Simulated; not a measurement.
# States layer by layer in Se/Cu(110)

The density of states of Se/Cu(110), projected onto the atoms of each layer (PBE, 6 × 6 k-points in the plane). Symbols along the top name the layers, the dashed line is the Fermi level. The brightest or darkest 1 % of values share one colour.

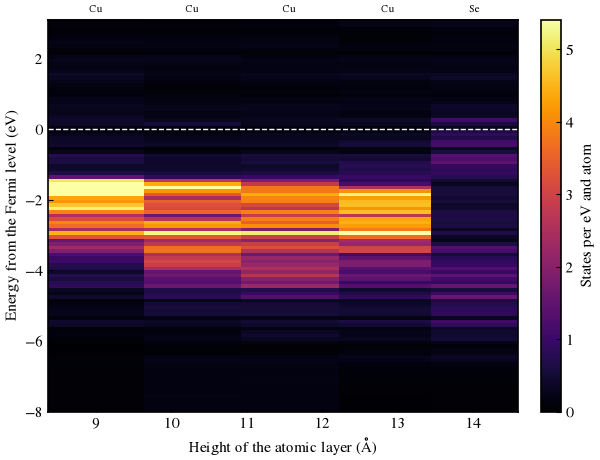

Within 1 eV of the Fermi level the Se layer at 14.0 Å has the most states, 0.67 per eV and atom, and the Cu layer at 10.3 Å the fewest, 0.26. There is one Se atom to 18.4 Å² of surface. Se sits on the upper face alone, in hollows; whether it would rather sit elsewhere isn't told here. The lower face is bare. Only some of the empty bands were computed, so the map stops below the last of them and may lack states near its top.

The run (relaxation of atoms and DOS, PBE, Cu8Se, 18 atoms, k-mesh 6×6×1, cutoff 420 eV) took 19 min on 4 threads of AMD EPYC 7571, shared host.
